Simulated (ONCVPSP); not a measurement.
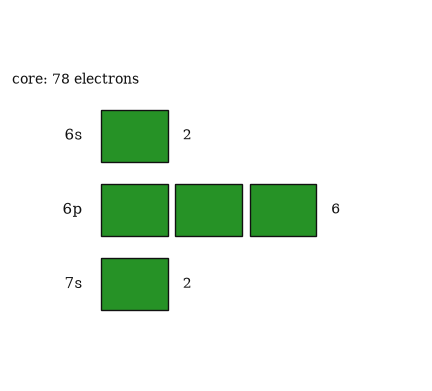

Figure 1. The valence shells of the reference configuration: a box for each of the 2l + 1 orbitals, shaded by the share of the shell that is filled, with the electron count at the right.

# Run report: Ra, pseudopotential generation

Radium (Ra, Z = 88), core [Xe] 4f14 5d10, reference valence 6s2 6p6 7s2, valence charge 10. Level asked for: ONCV potential, PW91, scalar-relativistic, made with ONCVPSP 4.0.1.

**The input**
```
# ATOM AND REFERENCE CONFIGURATION
# atsym  z   nc   nv     iexc    psfile
  Ra 88.00   13    3  -109134      upf
#
#   n    l    f
    1    0    2.00
    2    0    2.00
    2    1    6.00
    3    0    2.00
    3    1    6.00
    3    2   10.00
    4    0    2.00
    4    1    6.00
    4    2   10.00
    4    3   14.00
    5    0    2.00
    5    1    6.00
    5    2   10.00
    6    0    2.00
    6    1    6.00
    7    0    2.00
#
# PSEUDOPOTENTIAL AND OPTIMIZATION
# lmax
    2
#
#   l,   rc,      ep,       ncon, nbas, qcut
    0    2.85    0.00    4    8    7.40
    1    2.85    0.00    5    9    5.20
    2    2.25    0.02    4    8    4.40
#
# LOCAL POTENTIAL
# lloc, lpopt,  rc(5),   dvloc0
    4    5    2.15    6.00
#
# VANDERBILT-KLEINMAN-BYLANDER PROJECTORs
# l, nproj, debl
    0    3    1.50
    1    2    3.30
    2    3    2.50
#
# MODEL CORE CHARGE
# icmod, fcfact, rcfact
    0    0.00    0.00
#
# LOG DERIVATIVE ANALYSIS
# epsh1, epsh2, depsh
   -3.00    5.00    0.02
#
# OUTPUT GRID
# rlmax, drl
    6.00    0.01
#
# TEST CONFIGURATIONS
# ncnf
    4
# nvcnf
#   n    l    f
    3
    6    0    2.00
    6    1    6.00
    7    0    1.00
#
    3
    6    0    2.00
    6    1    6.00
    7    0    0.00
#
    3
    6    0    2.00
    6    1    6.00
    7    0    1.50
#
    4
    6    0    2.00
    6    1    6.00
    7    0    1.00
    7    1    1.00
#
```

Hardware: 1 CPU thread, shared host.

Command:
```bash
oncvpsp.x < Ra.dat > Ra.out
```

**Log (extracts)**
```
ONCVPSP  (Optimized Norm-Conservinng Vanderbilt PSeudopotential)
scalar-relativistic version 4.0.1

#   n    l    f        energy (Ha)
    1    0    2.00    -3.8311827E+03
    2    0    2.00    -7.0408104E+02
    2    1    6.00    -5.9295804E+02
    3    0    2.00    -1.7464899E+02
    3    1    6.00    -1.4344820E+02
    3    2   10.00    -1.1459008E+02
    4    0    2.00    -4.2846879E+01
    4    1    6.00    -3.2643258E+01
    4    2   10.00    -2.1769945E+01
    4    3   14.00    -1.0017858E+01
    5    0    2.00    -8.9129922E+00
    5    1    6.00    -5.8675245E+00
    5    2   10.00    -2.5443458E+00
    6    0    2.00    -1.2871968E+00
    6    1    6.00    -6.1074220E-01
    7    0    2.00    -1.2185487E-01

Reference configufation results
  iterations    24
  all-electron total energy (Ha)   -2.49764216D+04

Begin loop to  construct optimized pseudo wave functions
and semi-local pseudopoentials for all angular momenta

   Wellstate for l =  0  n =  9
     eigenvalue =   1.3781
     asymptotic potential =   1.8781
     half-point radius =  5.9359

Calculating optimized projector #   1

 for l=   0

    Fraction of norm inside rc  0.971268
    Optimizing pswf for qcut=   7.40 a_B^-1,  ecut=  27.37 Ha
    Residual kinetic energy error=  1.19D-09 Ha
 ERROR pspot:  first pseudo wave function has node,          program will stop
 ERROR pspot: try changing psp parameters for this l
```

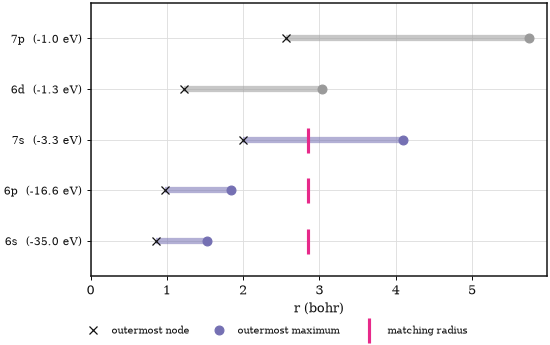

Figure 2. Outer shells of the all-electron reference atom: each bar runs from the outermost node (or the nucleus) to the outermost maximum of u(r); the tick is the radius chosen for the pseudo-wave. Shells without a tick have no pseudo-wave of their own. Levels, nodes and maxima are from ld1.x, scalar-relativistic.

- Radii against the shells: 6s: 2.85 bohr, outside the maximum; 6p: 2.85 bohr, outside the maximum; 7s: 2.85 bohr, between node and maximum.

**What the run reported**

- outcome: ended with an error

**Diagnosis**

The generator stopped with the message “ERROR pspot: first pseudo wave function has node, program will stop”. In words: the optimised pseudo-wave of the first projector has a node, so the radial equation cannot be inverted for a potential. It was at work on the s channel when it stopped.

The ONCVPSP run behind this lasted 0.25 s of wall time on one thread (processor not recorded).
